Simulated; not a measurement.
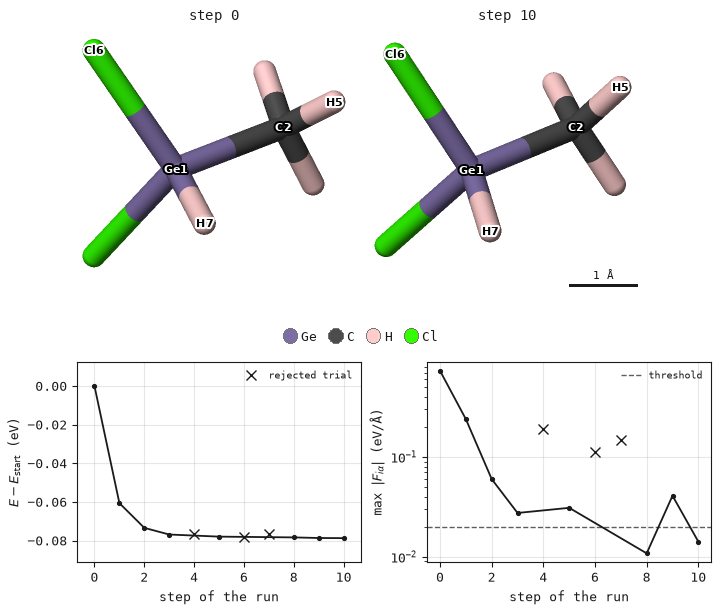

First and last geometry of a relaxation of CH4Cl2Ge, with the history of the run. Style: stick. Shown at a tilt.

The run prepares the start of a later molecular dynamics calculation, from a guessed geometry.

All numbers below come from RKS B3LYP-D4/def2-SVP. Set-up: no spin polarisation; force threshold 0.02 eV/Å; at most 40 steps.

Question: What do the curves and the structures tell?

Answer: It converged. An H atom moves most after the best rigid fit: 0.25 Å. By element the largest moves are H 0.25 Å, Cl 0.15 Å, Ge 0.05 Å, C 0.01 Å. Among the contacts that change: Cl–Ge 2.220 → 2.174 Å, C–Ge 1.960 → 1.945 Å, Ge–H 1.549 → 1.537 Å, C–H 1.110 → 1.099 Å. Bond angles that change, for instance: C–Ge–H 109.5° → 116.5°. The energy falls by 0.079 eV in 7 accepted moves (10 points after the start). The largest force component goes from 0.73 to 0.014 eV/Å. The line search rejected the trial steps at points 4, 6, 7 of the run, counted from 0. The forces were under the threshold at step 8 (counted from 0), but the run went on from there.

```tsv
step	E − E(0), eV	largest force component, eV/Å	note
0	0.0000	0.7290	
1	-0.0606	0.2390	
2	-0.0734	0.0600	
3	-0.0768	0.0275	
4	-0.0768	0.1891	rejected
5	-0.0779	0.0310	
6	-0.0779	0.1122	rejected
7	-0.0764	0.1473	rejected
8	-0.0783	0.0108	
9	-0.0786	0.0409	
10	-0.0787	0.0142
```

Timing: the B3LYP-D4/def2-SVP relaxation behind this (8 atoms in its input) took 27 s of wall time on 4 threads of Intel Xeon Platinum 8259CL (Skylake/Cascade Lake), with a peak memory of 0.29 GiB. Command: `dft run input.yaml --threads 4 --pin off --max-ram 5120MiB --backend cpu --events-out ev --progress --plain --runs-dir out`. The host was shared, so the time is rough. The program was a development build.
